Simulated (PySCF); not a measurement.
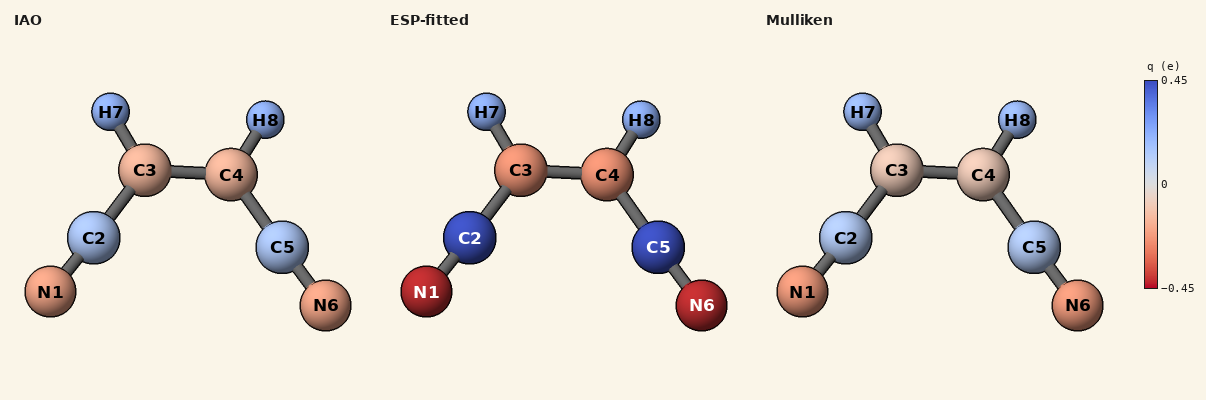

Atomic charges of one calculation by 3 schemes, on one colour scale. The computed structure is the end point of a PBE0-D3(BJ)/def2-SVP optimisation. No frequency run is at hand to confirm it as a minimum. Level of theory: PBE0/pcSseg-1 (PySCF 2.14.0).

> Which scheme gives the most polar picture (largest mean size of the charges)?

The ESP-fitted charges are the largest in size here, and the Mulliken charges the smallest.

> On which atom do the schemes disagree most?

On C2 (from 0.12 to 0.43 e); C5 (from 0.12 to 0.43 e).

List the charges (e), one line for each set of equivalent atoms.

```csv
atom,IAO,ESP-fitted,Mulliken
"N1, N6",−0.19,−0.41,−0.21
"C2, C5",0.13,0.43,0.12
"C3, C4",−0.14,−0.23,−0.08
"H7, H8",0.20,0.21,0.17
```

Timing: the PBE0/pcSseg-1 NMR shielding run behind this (8 atoms in its input) took 7.2 s (wall time) on one thread of Intel Xeon at 2.3 GHz, with a peak memory of 0.56 GiB. The host was shared, so the time is rough.
